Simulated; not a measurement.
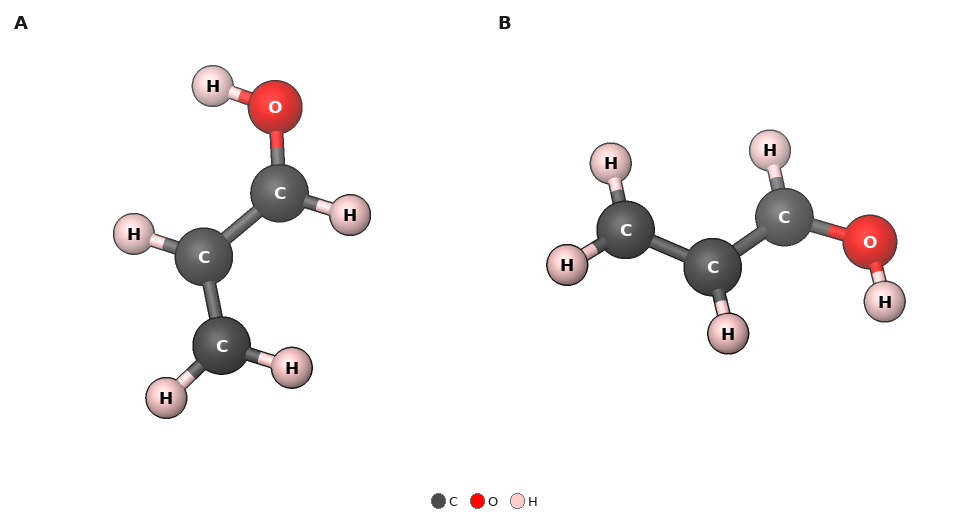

Depth is shown by fading: the farther an atom, the more it takes the colour of the background. Charge +1, singlet. The geometry was computed by an optimisation with PBE0-D4/def2-TZVP. No frequency run is at hand to confirm it as a minimum.

Can A be turned into B by a rotation alone?

Yes. They are the same structure, C3H5O (charge +1), seen from two directions. With point group Cs it is achiral, so its mirror image would be the same too.

Run time: the PBE0-D4/def2-TZVP run behind this (9 atoms in its input) took 15 s of wall time on 2 threads of Arm Neoverse V2. The host was shared with other jobs. The program was a development build.
